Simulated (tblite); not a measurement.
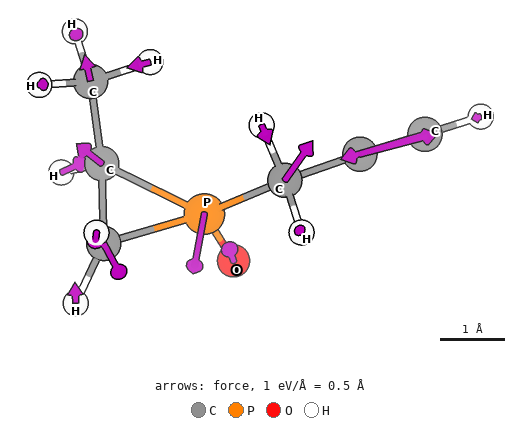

Starting geometry of C$_{6}$H$_{9}$OP with the computed forces as purple arrows. The picture is a ball-and-stick view, seen face on.

Computed with GFN2-xTB geometry optimisation, gas phase in tblite 0.8.0. 

> What follows when this structure is relaxed?

It isn't relaxed: the largest force vector, on the P atom, is 3.30 eV/Å. The final displacements have little in common with the starting forces (cosine between the two patterns 0.11). The atom that moves furthest after the best rigid fit is an H atom (1.31 Å). By element the largest moves are H 1.31 Å, C 0.86 Å, O 0.65 Å, P 0.40 Å. Some distances before and after: C–H 1.141 → 1.081 Å, C–C 1.514 → 1.568 Å, C–P 1.795 → 1.843 Å, C–H 1.126 → 1.087 Å. Among the angles between lasting bonds that change: P–C–C 117.7° → 126.2°, C–P–C 121.9° → 113.8°, P–C–H 119.0° → 113.1°. Among other motions, torsion angles change about C–P by about 40°, C–C by about 30°. Over 143 geometry steps the energy falls by 12.4 kcal/mol.

Time and hardware: the GFN2-xTB geometry optimisation behind this (17 atoms in its input) took 11 s of wall time on one thread of Intel Xeon at 2.5 GHz, with a peak memory of 0.18 GiB. The host was shared with other jobs, which can slow a run.
